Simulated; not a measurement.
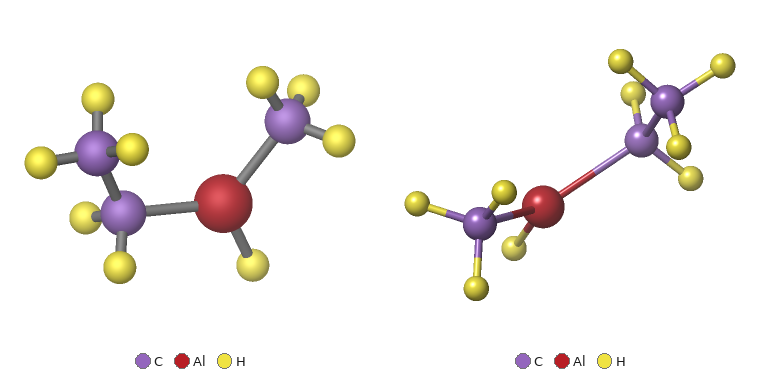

The same structure drawn twice, from different directions.

What does the picture show?

The molecule is C₃H₉Al. Its SMILES string is `C[CH2][AlH][CH3]`. The point group is Cs. Coordination: 3 C tetrahedral; 1 Al trigonal planar.

The parts below concern this one geometry. Atoms keep their numbers from picture to picture. Computed geometry: PBE0-D4/def2-TZVP optimisation.

Geometry

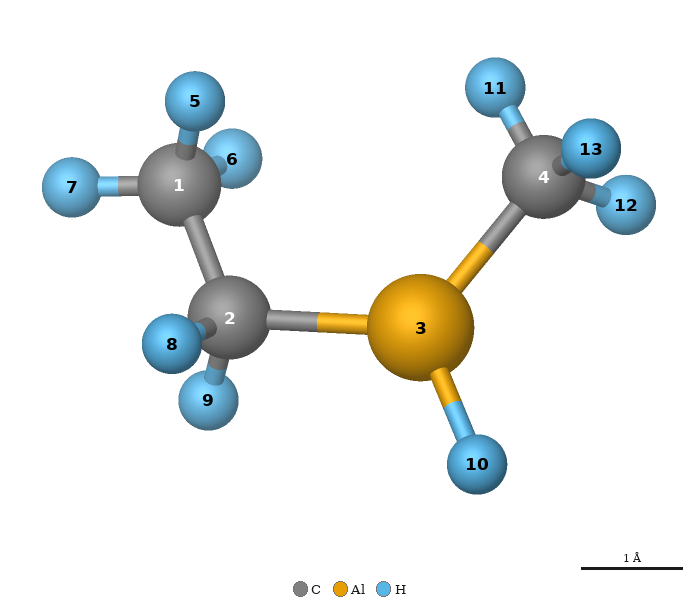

Atoms carry their numbers in the input.

Estimate the angles C2–C1–H5, C2–C1–H6, C2–C1–H7, C1–C2–Al3, C1–C2–H8, Al3–C2–H8, C2–Al3–C4, C2–Al3–H10, C4–Al3–H10, Al3–C4–H11, Al3–C4–H12, Al3–C4–H13.

| angle | degrees |
| --- | --- |
| C2–C1–H5 | 111.7 |
| C2–C1–H6 | 111.7 |
| C2–C1–H7 | 112.4 |
| C1–C2–Al3 | 116.9 |
| C1–C2–H8 | 110.3 |
| Al3–C2–H8 | 107.4 |
| C2–Al3–C4 | 122.5 |
| C2–Al3–H10 | 118.5 |
| C4–Al3–H10 | 119.0 |
| Al3–C4–H11 | 113.4 |
| Al3–C4–H12 | 110.7 |
| Al3–C4–H13 | 110.8 |

Vibrations

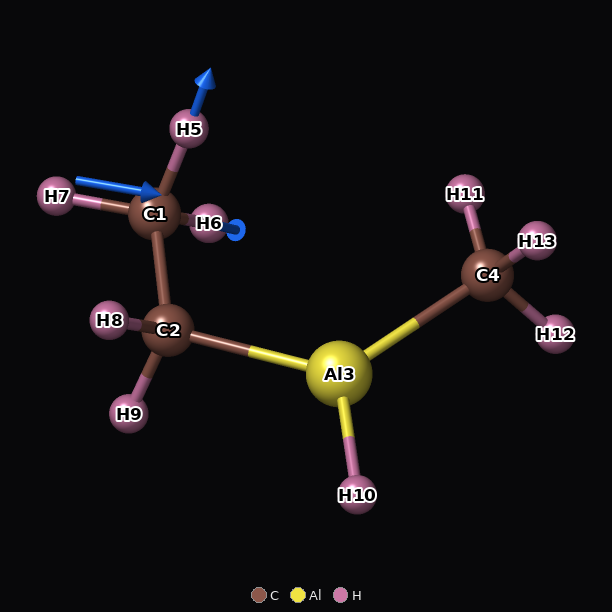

The arrows show one normal mode. Harmonic vibrations computed with RKS PBE0-D4/def2-TZVP at a stationary point of the same level.

Describe the motion.

Mostly out-of-phase stretching of 3 C–H bonds.

Estimate its harmonic wavenumber.

3093 cm⁻¹; it is mode 30 of 33 counted from the lowest.

Charges

The questions are on Mulliken charges. Level of theory: RKS B3LYP-D4/def2-TZVPP.

Which atom carries the highest charge (most positive or least negative)?

Al3 (0.50 e).

And the lowest?

C4 (−0.45 e).

Give the Mulliken charges atom by atom.

```csv
atom,value (e)
C1,−0.25
C2,−0.28
Al3,0.50
C4,−0.45
H5,0.07
H6,0.07
H7,0.08
H8,0.07
H9,0.07
H10,−0.15
H11,0.10
H12,0.09
H13,0.09
```

Levels of theory compared

Program: an electronic-structure code.

Compare HOMO–LUMO gap (eV) at these levels: PBE0-D4/def2-QZVPP; PBE0-D4/def2-SVP; SPW92 (LDA)/def2-TZVPP; revPBE-D4/def2-TZVPP; ωB97M-V/def2-QZVPP; ωB97M-V/def2-SVP; ωB97X-V/def2-TZVPP.

```tsv
level	HOMO–LUMO gap (eV)
PBE0-D4/def2-QZVPP	6.43
PBE0-D4/def2-SVP	6.50
SPW92 (LDA)/def2-TZVPP	4.31
revPBE-D4/def2-TZVPP	4.52
ωB97M-V/def2-QZVPP	9.98
ωB97M-V/def2-SVP	10.34
ωB97X-V/def2-TZVPP	10.70
```

Mulliken values depend strongly on the basis set and can even reverse the polarity of a bond.

Cost: 10 timed runs behind this (inputs of 13 atoms) took 0.8 s to 2 min of wall time each (median 4.4 s), on 4 threads of Intel Xeon at 2.8 GHz (where recorded). For example: PBE0-D4/def2-SVP single point, 0.8 s; wB97M-V/def2-SVP single point, 3 s; B3LYP-D4/def2-TZVPP single point, 3.2 s; PBE0-D4/def2-QZVPP single point, 7 s; wB97M-V/def2-QZVPP single point, 14 s; PBE0-D4/def2-TZVP vibrational analysis, 2 min. Launch command of the longest: `dft run in.yaml --threads 4 --pin off --events-out ev --progress --plain --max-ram 10444MiB`. This isn't a like-for-like benchmark. Some hosts were shared with other jobs. The program was a development build.
